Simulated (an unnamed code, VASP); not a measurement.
**Cross-check of Ti2CF2 (Ti2CF2 MXene monolayer) between VASP and the unnamed code**

Wanted: the spread between two codes on one cell, functional and k mesh.

Calculated with the unnamed code; plane waves, with VASP 6.6.1 beside it; single point at PBE with D3(BJ).

## 1. Set-up

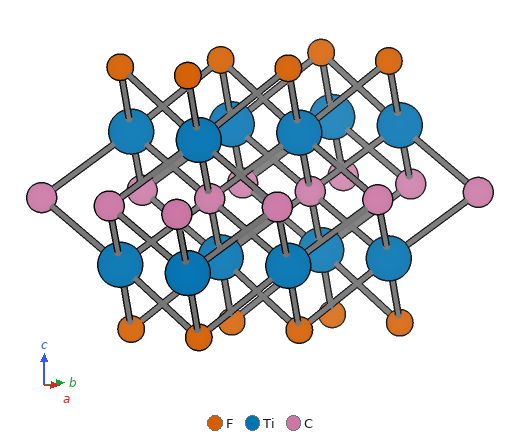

The cell as given, from the side, with the c axis up (fluorine orange, titanium blue, carbon pink). 2×3×1 cells are drawn. Some periodic images of atoms are drawn too.

The cell holds 5 atoms: 2 F, 2 Ti and 1 C. Its edges and angles: a = 3.033 Å, b = 3.033 Å, c = 22.276 Å, α = 90.0°, β = 90.0°, γ = 120.0°. Vacuum lies along c.

Structure file:

```cif
data_structure
_symmetry_space_group_name_H-M 'P 1'
_symmetry_Int_Tables_number 1
_cell_length_a 3.0327
_cell_length_b 3.0327
_cell_length_c 22.2755
_cell_angle_alpha 90.000
_cell_angle_beta 90.000
_cell_angle_gamma 120.000
_cell_volume 177.43
loop_
_atom_site_label
_atom_site_type_symbol
_atom_site_fract_x
_atom_site_fract_y
_atom_site_fract_z
_atom_site_occupancy
F1 F 0.33333 0.66667 0.39238 1
F2 F 0.66667 0.33333 0.60762 1
Ti3 Ti 0.66667 0.33333 0.44845 1
Ti4 Ti 0.33333 0.66667 0.55155 1
C5 C 0.00000 0.00000 0.50000 1
```

## 2. VASP: single point, PBE with D3(BJ)

With cell and atoms fixed, the geometry can't cause a difference; cores, projectors, grids and the points listed under the comparison can.

Lines of VASP's logs that name or quote its potential files are left out.

File INCAR:

```
SYSTEM = Ti2CF2
PREC = Normal
ENCUT = 520
EDIFF = 1E-06
NELM = 120
ISMEAR = -1
SIGMA = 0.05
LREAL = .FALSE.
ALGO = Fast
GGA = PE
IVDW = 12
NBANDS = 28
LASPH = .TRUE.
LORBIT = 11
LWAVE = .FALSE.
LCHARG = .TRUE.
IDIPOL = 3
LDIPOL = .TRUE.
DIPOL = 0.5 0.5 0.5
LVHAR = .TRUE.
LVACPOTAV = .TRUE.
LELF = .TRUE.
NEDOS = 1500
```

File POSCAR:

```
Ti2CF2
1.0
    3.0327463367      0.0000000000      0.0000000000
   -1.5163731683      2.6264353708      0.0000000000
    0.0000000000      0.0000000000     22.2755009081
F Ti C
2 2 1
Direct
    0.3333333333      0.6666666667      0.3923813106
    0.6666666667      0.3333333333      0.6076186894
    0.6666666667      0.3333333333      0.4484502217
    0.3333333333      0.6666666667      0.5515497783
    0.0000000000      0.0000000000      0.5000000000
```

File KPOINTS:

```
Automatic mesh
0
Gamma
12 12 1
0 0 0
```

Potentials, in the order of the species: F, Ti and C (PBE family, release 64).

The run is started by

```
$ mpirun -np 2 vasp_std
```

Numbers of over 12 decimals in the logs are rounded to 6 here.

The log of the run:

```text
[banner, memory and clock lines left out]
running    2 mpi-ranks, on    1 nodes
 distrk:  each k-point on    2 cores,    1 groups
 distr:  one band on    1 cores,    2 groups

 POSCAR found type information on POSCAR F TiC
 POSCAR found :  3 types and       5 ions
 LDA part: xc-table for (Slater+PW92), standard interpolation
 POSCAR, INCAR and KPOINTS ok, starting setup
 FFT: planning ... GRIDC
 FFT: planning ... GRID_SOFT
 FFT: planning ... GRID
 WAVECAR not read
 entering main loop
       N       E                     dE             d eps       ncg     rms          rms(c)
DAV:   1     0.272658535506E+03    0.27266E+03   -0.98124E+03  1064   0.752E+02
DAV:   2     0.514544393974E+01   -0.26751E+03   -0.24131E+03  1200   0.198E+02
DAV:   3    -0.482351005501E+02   -0.53381E+02   -0.52330E+02  1284   0.105E+02
DAV:   4    -0.496789392698E+02   -0.14438E+01   -0.14410E+01  1280   0.209E+01
DAV:   5    -0.497039490888E+02   -0.25010E-01   -0.25005E-01  1248   0.283E+00    0.326E+01
RMM:   6    -0.396612673935E+02    0.10043E+02   -0.17910E+01  1233   0.184E+01    0.747E+00
RMM:   7    -0.393751509815E+02    0.28612E+00   -0.12253E+00  1216   0.592E+00    0.773E+00
RMM:   8    -0.392933182353E+02    0.81833E-01   -0.88694E-01  1263   0.404E+00    0.484E+00
RMM:   9    -0.391868705143E+02    0.10645E+00   -0.14618E-01  1277   0.194E+00    0.349E-01
RMM:  10    -0.391854372040E+02    0.14333E-02   -0.18535E-02  1300   0.559E-01    0.219E-01
RMM:  11    -0.391837056554E+02    0.17315E-02   -0.46506E-03  1334   0.375E-01    0.179E-01
RMM:  12    -0.391818918978E+02    0.18138E-02   -0.18009E-03  1328   0.181E-01    0.987E-02
RMM:  13    -0.391826053655E+02   -0.71347E-03   -0.30293E-03  1327   0.253E-01    0.143E-01
RMM:  14    -0.391827571761E+02   -0.15181E-03   -0.82698E-04  1323   0.154E-01    0.669E-02
RMM:  15    -0.391831852469E+02   -0.42807E-03   -0.30637E-04  1340   0.829E-02    0.378E-02
RMM:  16    -0.391835307087E+02   -0.34546E-03   -0.20579E-04  1359   0.720E-02    0.285E-02
RMM:  17    -0.391836842590E+02   -0.15355E-03   -0.21912E-05  1335   0.254E-02    0.133E-02
RMM:  18    -0.391838240053E+02   -0.13975E-03   -0.27135E-05  1322   0.242E-02    0.629E-03
RMM:  19    -0.391838783889E+02   -0.54384E-04   -0.29726E-06  1183   0.771E-03    0.377E-03
RMM:  20    -0.391838868632E+02   -0.84743E-05   -0.69830E-07  1026   0.329E-03    0.152E-03
RMM:  21    -0.391838904457E+02   -0.35826E-05   -0.15381E-07   964   0.198E-03    0.589E-04
RMM:  22    -0.391838917780E+02   -0.13323E-05   -0.13348E-07   921   0.173E-03    0.835E-04
RMM:  23    -0.391838920920E+02   -0.31393E-06   -0.24678E-08   719   0.962E-04
|                                                                             |
|           W    W    AA    RRRRR   N    N  II  N    N   GGGG   !!!           |
|           W    W   A  A   R    R  NN   N  II  NN   N  G    G  !!!           |
|           W    W  A    A  R    R  N N  N  II  N N  N  G       !!!           |
|           W WW W  AAAAAA  RRRRR   N  N N  II  N  N N  G  GGG   !            |
|           WW  WW  A    A  R   R   N   NN  II  N   NN  G    G                |
|           W    W  A    A  R    R  N    N  II  N    N   GGGG   !!!           |
|                                                                             |
|     Did not find any points to average over, which means that no vacuum     |
|     field-free region was found. Please increase the size of  your cell     |
|     in the dimension of the dipole correction to obtain accurate            |
|     workfunction values.                                                    |
|                                                                             |

   1 F= -.40281953E+02 E0= -.40273161E+02  d E =-.175852E-01
```

Parts of OUTCAR (step 2):

```text
ion  position               nearest neighbor table
   1  0.333  0.667  0.392-   3 2.15   3 2.15   3 2.15
   2  0.667  0.333  0.608-   4 2.15   4 2.15   4 2.15
   3  0.667  0.333  0.448-   5 2.09   5 2.09   5 2.09   1 2.15   1 2.15   1 2.15   4 2.89   4 2.89
                             4 2.89
   4  0.333  0.667  0.552-   5 2.09   5 2.09   5 2.09   2 2.15   2 2.15   2 2.15   3 2.89   3 2.89
                             3 2.89
   5  0.000  0.000  0.500-   3 2.09   4 2.09   4 2.09   3 2.09   3 2.09   4 2.09

  LATTYP: Found a hexagonal cell.
 ALAT       =     3.0327463367
 C/A-ratio  =     7.3449930970

 Subroutine GETGRP returns: Found 12 space group operations
 (whereof 12 operations were pure point group operations)

The static configuration has the point symmetry D_3d.

 Found     19 irreducible k-points:

   k-points           NKPTS =     19   k-points in BZ     NKDIM =     19   number of bands    NBANDS=     28

   dimension x,y,z NGX =    18 NGY =   18 NGZ =  126
   dimension x,y,z NGXF=    36 NGYF=   36 NGZF=  252

   ENCUT  =  520.0 eV  38.22 Ry    6.18 a.u.   5.64  5.64 41.42*2*pi/ulx,y,z

   NELECT =      26.0000    total number of electrons

 k-points in reciprocal lattice and weights: Automatic mesh
   0.00000000  0.00000000  0.00000000       0.007
   0.08333333  0.00000000  0.00000000       0.042
   0.16666667  0.00000000  0.00000000       0.042
   0.25000000 -0.00000000  0.00000000       0.042
   0.33333333 -0.00000000  0.00000000       0.042
   0.41666667 -0.00000000  0.00000000       0.042
   0.50000000 -0.00000000  0.00000000       0.021
   0.08333333  0.08333333  0.00000000       0.042
   0.16666667  0.08333333  0.00000000       0.083
[...]
0.33333333  0.25000000  0.00000000       0.083
   0.33333333  0.33333333  0.00000000       0.014

 dipolmoment           0.000000      0.000000     -0.000000 electrons x Angstroem

 average (electrostatic) potential at core
       1 -83.5197       2 -83.5197       3 -32.7161       4 -32.7161       5 -56.5656

 E-fermi :  -2.1674

 k-point     1 :       0.0000    0.0000    0.0000
  band No.  band energies     occupation
    ...
     10      -5.9258      2.00000
     11      -4.7328      2.00000
     12      -4.7328      2.00000
     13      -2.2374      1.60391
     14      -2.2374      1.60391
     15      -2.0298      0.11979
     16      -0.6605      0.00000
     17      -0.6605      0.00000
     18      -0.5969      0.00000
     19      -0.5969      0.00000
    ...

 k-point     2 :       0.0833    0.0000    0.0000
  band No.  band energies     occupation
    ...
     10      -5.8823      2.00000
     11      -4.9984      2.00000
     12      -4.7934      2.00000
     13      -2.3630      1.96077
     14      -2.1127      0.50155
     15      -1.9369      0.01969
     16      -0.7202      0.00000
     17      -0.6469      0.00000
     18      -0.6191      0.00000
     19      -0.5148      0.00000
    ...

 k-point     3 :       0.1667    0.0000    0.0000
  band No.  band energies     occupation
    ...
      9      -8.3176      2.00000
     10      -5.8190      2.00000
     11      -5.5730      2.00000
     12      -4.9204      2.00000
     13      -2.7311      1.99997
     14      -1.7834      0.00092
     15      -1.6565      0.00007
     16      -0.7477      0.00000
     17      -0.6464      0.00000
     18      -0.5607      0.00000
    ...

 Edisp (eV)   -1.09806

  Total       0.00324     0.00324    -0.10195     0.00000     0.00000    -0.00000
  in kB       0.02928     0.02928    -0.92056     0.00000     0.00000    -0.00000
  external pressure =       -0.29 kB  Pullay stress =        0.00 kB

  energy-cutoff  :      520.00
  volume of cell :      177.43
      direct lattice vectors                 reciprocal lattice vectors
     3.032746337  0.000000000  0.000000000     0.329734138  0.190372094  0.000000000
    -1.516373168  2.626435371  0.000000000     0.000000000  0.380744187  0.000000000
     0.000000000  0.000000000 22.275500908     0.000000000  0.000000000  0.044892369

 POSITION                                       TOTAL-FORCE (eV/Angst)
 -----------------------------------------------------------------------------------
     -0.00000      1.75096      8.74049         0.000000      0.000000      0.001543
      1.51637      0.87548     13.53501        -0.000000     -0.000000     -0.001543
      1.51637      0.87548      9.98945         0.000000     -0.000000     -0.002120
     -0.00000      1.75096     12.28605        -0.000000      0.000000      0.002120
      0.00000      0.00000     11.13775         0.000000      0.000000      0.000000
 -----------------------------------------------------------------------------------
    total drift:                               -0.000000      0.000000      0.000000

  FREE ENERGIE OF THE ION-ELECTRON SYSTEM (eV)
  ---------------------------------------------------
  free  energy   TOTEN  =       -40.2819532853 eV

  energy  without entropy=      -40.2643681063  energy(sigma->0) =      -40.27316070

 vacuum level on the upper side and lower side of the slab         2.807         2.807

 total charge
# of ion       s       p       d       tot
------------------------------------------
    1        1.739   4.345   0.000   6.084
    2        1.739   4.345   0.000   6.084
    3        0.462   0.775   2.717   3.954
    4        0.462   0.775   2.717   3.954
    5        0.896   1.578   0.000   2.474
--------------------------------------------------
tot          5.298  11.818   5.434  22.550

[... 3 further parts left out ...]
```

## 3. The unnamed code: single point, PBE with D3(BJ)

The unnamed code runs on its default PAW (the set named soft_2) files.

The same cell, functional, mesh and smearing now go to the unnamed code, which takes its cutoff from its data sets.

File input.yaml:

```yaml
crystal:
  lattice:
    - [3.0327463367, 0.0, 0.0]
    - [-1.5163731683, 2.6264353708, 0.0]
    - [0.0, 0.0, 22.2755009081]
  atoms:
    - { symbol: F, position: [0.3333333333, 0.6666666667, 0.3923813106] }
    - { symbol: F, position: [0.6666666667, 0.3333333333, 0.6076186894] }
    - { symbol: Ti, position: [0.6666666667, 0.3333333333, 0.4484502217] }
    - { symbol: Ti, position: [0.3333333333, 0.6666666667, 0.5515497783] }
    - { symbol: C, position: [0.0, 0.0, 0.5] }
hamiltonian:
  xc: pbe
  pseudopotentials: { kind: paw }
  dispersion: d3bj
kpoints:
  mp_grid: { grid: [12, 12, 1] }
scf:
  occupations: { method: fermi_dirac, width: 0.05 }
  n_extra_bands: 5
efield:
  axis: 3
  dipole_correction: true
  ramp_width: 0.04
output:
  forces: true
  eigenvalues: true
  write_density: true
  write_potential: true
  elf: true
  volumetric_format: npy
```

The run is started by

```
$ dft run input.yaml --threads 2 --pin off --max-ram 4608MiB --backend cpu --events-out ev --progress --plain --runs-dir out
```

The log of the run:

```text
scf.n_extra_bands = 5 over 21 filled bands (N_el = 42.0): the run solves 26 bands
Engine: dft, aarch64-unknown-linux-gnu
Pseudopotentials: kind: paw
Pseudopotential: F, paw, valence charge 7, recommended cutoff 420 eV (normal), F.paw
Pseudopotential: Ti, paw, valence charge 12, recommended cutoff 420 eV (normal), Ti.paw
Pseudopotential: C, paw, valence charge 4, recommended cutoff 420 eV (normal), C.paw
Functional definition: PBE
  parameter kappa = 0.804
  parameter beta = 0.066725
  exchange = pbe_x(kappa = kappa, mu = beta*pi^2/3)
  correlation = pbe_c(beta = beta)
Crystal: 5 atoms, lattice volume = 177.431 Å³
Basis set: ecut = 420 eV, 3447 PW (Γ), exchange–correlation on 48×48×300 points (8 copies of the dense FFT grid, shifted against one another)
Bands: 26, of which v1, the nominal top of the filled ones, is band 21 counted from 1 (20 counted from 0)
Symmetry: 6 space group operations
k-points: 19 of 144 (time reversal used)
Non-local potential: F, projectors of the file, l = 0: 2, l = 1: 2, l = 2: 1
Non-local potential: Ti, projectors of the file, l = 0: 3, l = 1: 2, l = 2: 3, l = 3: 1
Non-local potential: C, projectors of the file, l = 0: 2, l = 1: 2, l = 2: 1
PAW form: soft (Blöchl's): semilocal exchange-correlation on the pseudo side does not see the compensation charge
PAW one-centre angular grid: F, 110 points (default); XC on 64 Gauss nodes
PAW one-centre angular grid: Ti, 590 points (default); XC on 64 Gauss nodes
PAW one-centre angular grid: C, 110 points (default); XC on 64 Gauss nodes
Initial density: superposition of atomic densities (neutral atoms: chi_scale 0, normalization atom), corrected by the library's trained network
Initial wavefunctions: pseudopotential atomic-orbital guess
Functional: x = pbe(κ = 0.804, μ = 0.219515), c = pbe(β = 0.066725)
SCF iter   1: F=—  HF=-6873.568218 eV  |F-HF|=—  |Δ(HF+E_count)|=         —  Δρ=2.52e-3  dr2=1.48e-2  ethr=1.77e-3  p=0.000 e·Å  D=7.53e-14 V/Å  ΔV_dip=-0.00 eV  dr2_dipole=3.89e-9  V_vac-E_F(+/−)=4.99/4.99 eV  ⟨swp⟩=7.3  Hψ=2388  notcnv=0
efield: sawtooth ramp at fractional position 0.9800 (placed from the atoms, in the widest stretch of the axis that holds none; the zero of the levels goes with the place), width 0.0400; the density the first Hamiltonian is built on has a dipole p = 0.000 e·Å; the dipole correction subtracts the counter field D = 7.53e-14 V/Å, which shifts the + side's vacuum level by -0.00 eV against the − side's; the planar-averaged density in the ramp window peaks in size at 2.2e-5 e/Å³
preconditioner: auto → LDOS  [metal: Δε(μ)=0.057 eV  Ē_g=7.395 eV  σ=0.050 eV  W_gap=0.27  n_scr=14 (ndim 8)  ℏωp=13.1 eV  f_vac=0.680  D(μ)=2.20/eV (n_scr^D=10)  β→1.0]
SCF iter   2: F=—  HF=-6873.567019 eV  |F-HF|=—  |Δ(HF+E_count)|=   1.20e-3  Δρ=1.59e-3  dr2=3.02e-3  ethr=3.53e-5  p=0.000 e·Å  D=4.99e-5 V/Å  ΔV_dip=-0.00 eV  dr2_dipole=4.49e-9  V_vac-E_F(+/−)=4.61/4.61 eV  ⟨swp⟩=2.9  Hψ=1310  notcnv=0  defer=3
SCF iter   3: F=—  HF=-6873.566042 eV  |F-HF|=—  |Δ(HF+E_count)|=   9.77e-4  Δρ=6.51e-4  dr2=4.59e-4  ethr=7.19e-6  p=0.000 e·Å  D=2.92e-6 V/Å  ΔV_dip=-0.00 eV  dr2_dipole=8.63e-12  V_vac-E_F(+/−)=4.72/4.72 eV  ⟨swp⟩=2.0  Hψ=923  notcnv=0  defer=3
SCF iter   4: F=—  HF=-6873.565905 eV  |F-HF|=—  |Δ(HF+E_count)|=   1.37e-4  Δρ=7.81e-5  dr2=8.53e-6  ethr=1.09e-6  p=0.000 e·Å  D=9.73e-7 V/Å  ΔV_dip=-0.00 eV  dr2_dipole=6.23e-11  V_vac-E_F(+/−)=4.70/4.70 eV  ⟨swp⟩=2.4  Hψ=899  notcnv=0  defer=3
SCF iter   5: F=—  HF=-6873.566014 eV  |F-HF|=—  |Δ(HF+E_count)|=   1.09e-4  Δρ=2.69e-5  dr2=1.12e-6  ethr=2.03e-8  p=-0.000 e·Å  D=-3.58e-7 V/Å  ΔV_dip=0.00 eV  dr2_dipole=4.66e-11  V_vac-E_F(+/−)=4.70/4.70 eV  ⟨swp⟩=3.1  Hψ=911  notcnv=0  defer=3
SCF iter   6: F=—  HF=-6873.566015 eV  |F-HF|=—  |Δ(HF+E_count)|=   8.91e-7  Δρ=8.67e-6  dr2=1.03e-7  ethr=2.67e-9  p=-0.000 e·Å  D=-3.95e-7 V/Å  ΔV_dip=0.00 eV  dr2_dipole=2.01e-11  V_vac-E_F(+/−)=4.70/4.70 eV  ⟨swp⟩=2.3  Hψ=769  notcnv=0  defer=3
SCF iter   7: F=-6873.566015 eV  HF=-6873.566015 eV  |F-HF|=4.06e-8  |Δ(HF+E_count)|=   5.39e-7  Δρ=2.65e-6  dr2=1.15e-8  ethr=2.38e-10  p=-0.000 e·Å  D=-1.44e-7 V/Å  ΔV_dip=0.00 eV  dr2_dipole=3.17e-12  V_vac-E_F(+/−)=4.70/4.70 eV  ⟨swp⟩=13.3  Hψ=4090  notcnv=0
SCF 1 converged in 7 iterations: F = -6873.566015 eV  dr2 = 1.15e-8
  greatest PAW one-centre occupation: 0.999 electrons in one spin orbital (limit 2), on the Ti atom at site 2 (counted from 0), in its partial waves of l = 0
WARN: The output density's exchange-correlation potential varies sharply where the density is thin. Do not read a vacuum level from v_tot or v_xc, or from such a field of the output density. On a cell that repeats whose density bears no net charge and no dipole along the vacuum's axis use v_es (v_loc + v_h of the components); under efield.dipole_correction with no amplitude use v_es + v_field, which holds any externa [...]
SCF converged after 7 iterations
Free energy (F): -6873.566015 eV
Harris-Foulkes:  -6873.566015 eV  (|F-HF|=4.06e-8)
Internal energy: -6873.548506 eV  (E = F + TS)
E sigma→0 (E₀):  -6873.557261 eV
Entropy (-TS):   -0.017510 eV (-3.502 meV/atom)
Fermi energy:    0.489882 eV
Dipole field:    D = 0.000002 V/Å  (p = 0.000002 e·Å, saw-weighted, corrected)
Work function:   Φ+ = 4.6951 eV   Φ− = 4.6952 eV
Levels:          The Fermi level and band energies are counted from a zero that moves with the ramp; work functions are not
--- Per-component energies (eV) ---
  E_band       = -846.336823
  E_kinetic    = 1051.546753
  E_local      = -43182.205022  (includes V_loc(G=0)·N_el)
  E_nonlocal   = 187.163702
  E_hartree    = 21043.908272
  E_xc         = -405.725834
  E_vxc        = -512.270461  (∫ρ·V_xc dr)
  E_paw        = -2594.086732  (= ΣΔE_a)
  E_vpaw       = -478.390636  (= ΣTr[D̂ρ^β])
  E_aug_tail   = 0.004312  (compensation charges beyond the density's cutoff)
  E_efield     = 0.000000  (sawtooth field / dipole correction)
  E_vefield    = 0.000000  (∫n·V_field dr)
  E_ewald      = 17026.944204
  E_disp       = -1.098161  (pairwise vdW)
  E_smearing   = -0.017510  (= −TS)
  E_closure    = -0.000000  (closes the sum)
  Σ components = -6873.566015   (vs F -6873.566015, Δ=0.00e0)
--- Forces (eV/Å), atoms counted from 1 ---
  atom   1  F      0.00000000     0.00000000    -0.05352510
  atom   2  F     -0.00000000    -0.00000000     0.05352357
  atom   3  Ti    -0.00000000    -0.00000000     0.27539078
  atom   4  Ti     0.00000000     0.00000000    -0.27539019
  atom   5  C      0.00000000    -0.00000000    -0.00000293
  max |Σ_I F_I| component: 3.87e-6 eV/Å
--- Band table (eV; the first three rows and the last of 19) ---
  k-point 0: bands = [... 17 lower, -3.4073, -2.1407, -2.1407, 0.4454, 0.4454, 0.6342, 2.0473, 2.0473, ... 1 higher]
  k-point 1: bands = [... 17 lower, -3.3586, -2.3985, -2.1948, 0.3083, 0.5691, 0.7258, 1.9769, 2.0571, ... 1 higher]
  k-point 2: bands = [... 17 lower, -3.2772, -2.9610, -2.3088, -0.0764, 0.8997, 1.0038, 1.9392, 2.0437, ... 1 higher]
  k-point 18: bands = [... 17 lower, -3.9778, -3.9778, -3.0337, 0.8876, 1.5093, 1.5093, 2.4451, 2.4451, ... 1 higher]
```

Wall time 9.2 s (2 threads of Arm Neoverse N1, shared host); peak memory 0.42 GiB.

## 4. Differences

Known differences besides the PAW data sets themselves: the data sets hold 42 valence electrons in the unnamed code (default PAW (the set named soft_2) files) and 26 in VASP; the cutoff is 420 eV in the unnamed code and 520 eV in VASP (PREC = Normal). Total energies have different zeros and are not compared.

The two programs side by side:

```csv
quantity,unnamed code,VASP,difference
"work function, lower of the two faces (eV)",4.70,4.97,-0.28
"work function, higher of the two faces (eV)",4.70,4.97,-0.28
```

At this near-relaxed geometry the largest component of a force difference is 278 meV/Å.

## 5. What moves the difference

The difference is large enough to ask for its cause, so further runs change the set-up of one program at a time, as the table lists.

```csv
run,r.m.s. force difference (meV/Å)
as above,103
The unnamed code's larger PAW set (cutoff 1300 eV),102
norm-conserving potentials (cutoff 1320 eV),99
```

Wall times of the further runs, in the table's order: the unnamed code 65 s and the unnamed code 59 s, on 2 threads of Arm Neoverse N1, shared host.

## 6. Summary of results

```json
{
  "r.m.s. force difference (single point, PBE with D3(BJ))": "103 meV/Å"
}
```

What this shows: The r.m.s. force difference is 103 meV/Å (single point, PBE with D3(BJ)), beyond the 12 meV/Å picked in this series as the mark of a large difference. For single point, PBE with D3(BJ): no further run halves the r.m.s. force difference; only the unnamed code's side was varied, and the unnamed code's runs with other potentials lie closer to each other than to VASP, which for this quantity points to VASP's side; this was not tested here. Differences of this kind measure data sets and numerical settings, not the functional's error against experiment.

[Lines on the potential files, build, host, timing and source positions are cut from VASP's logs without a mark.]

[Logs are printed without paths, hosts, clocks, repeated set-up lines and the standing remarks that a program may print on its own settings, such as how far it seeks lower states.]

[Hosts, paths, dates, database ids (printed as entryN), source tags and the programs' standing remarks are cut or masked in the printed files.]
